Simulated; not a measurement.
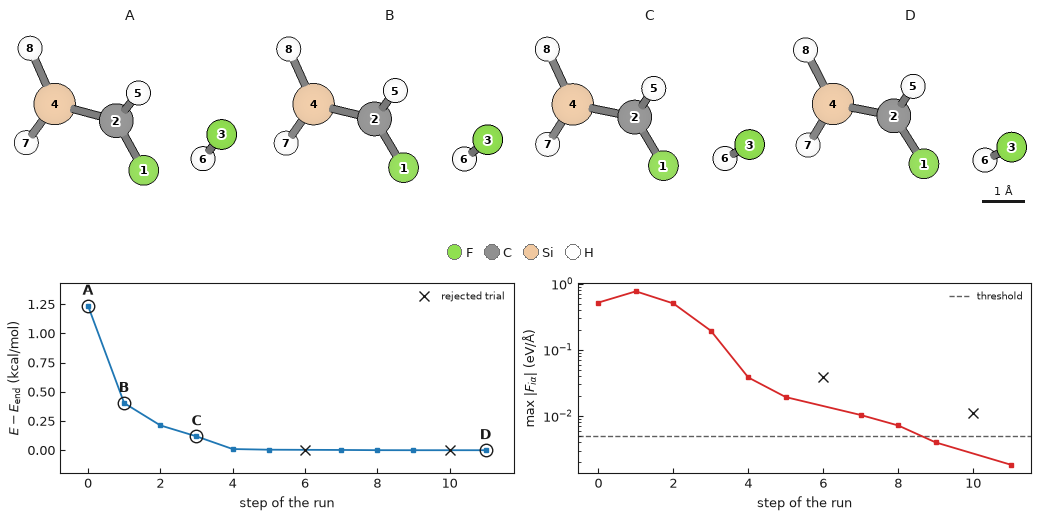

Frames of a relaxation of CH$_{4}$F$_{2}$Si, marked on the history of the run. A ball-and-stick model, seen at a tilt.



Computed with RKS PBE0-D4/def2-TZVP.

The input:
```yaml
crystal:
  periodic: [false, false, false]
  atoms:
    - {symbol: F, position_ang: [1.089705, -1.282623, 0.399648]}
    - {symbol: C, position_ang: [0.526928, -0.182388, -0.192821]}
    - {symbol: F, position_ang: [3.496344, -0.337649, -0.179757]}
    - {symbol: Si, position_ang: [-1.189271, 0.080938, -0.326943]}
    - {symbol: H, position_ang: [1.304989, 0.505556, -0.567959]}
    - {symbol: H, position_ang: [2.844492, -0.927487, 0.155354]}
    - {symbol: H, position_ang: [-2.204270, -0.879869, 0.191172]}
    - {symbol: H, position_ang: [-1.630329, 1.337932, -0.993240]}
basis:
  gaussian: {orbitals: def2-TZVP}
hamiltonian: {xc: pbe0, dispersion: d4}
relax: {f_tol: 0.005, max_steps: 200}
```

Launched with:
```bash
dft run in.yaml --threads 2 --pin off --events-out ev --progress --plain --max-ram 4352MiB
```

Question: Describe the path.

Answer: F3 moves most after the best rigid fit: 0.39 Å. Largest moves by element: F 0.39 Å, H 0.20 Å, C 0.13 Å, Si 0.04 Å. Among the contacts that change: C2–Si4 1.741 → 1.716 Å, C2–H5 1.104 → 1.086 Å, Si4–H7 1.491 → 1.473 Å, F3–H6 0.941 → 0.928 Å. Over 9 accepted moves (11 points after the start) the energy falls by 1.24 kcal/mol. Largest force component: 0.52 eV/Å at the start, 0.0018 eV/Å at the end. The line search rejected the trial steps at points 6, 10 of the run, counted from 0. The forces were under the threshold at step 9 (counted from 0), but the run went on from there. The run took 30 s on 2 threads of Arm Neoverse V2, with other jobs on the host. From step 0 to 1: F3 moves most (0.19 Å), energy −0.83 kcal/mol. From step 1 to 3: F3 moves most (0.12 Å), energy −0.28 kcal/mol. From step 3 to 11: F3 moves most (0.08 Å), energy −0.12 kcal/mol.

```csv
step,"E − E(0), kcal/mol","largest force component, eV/Å",note
0,0.00,0.5191,
1,-0.83,0.7676,
2,-1.02,0.5035,
3,-1.12,0.1947,
4,-1.23,0.0382,
5,-1.23,0.0193,
6,-1.23,0.0385,rejected
7,-1.23,0.0104,
8,-1.24,0.0072,
9,-1.24,0.0040,
10,-1.24,0.0111,rejected
11,-1.24,0.0018,
```
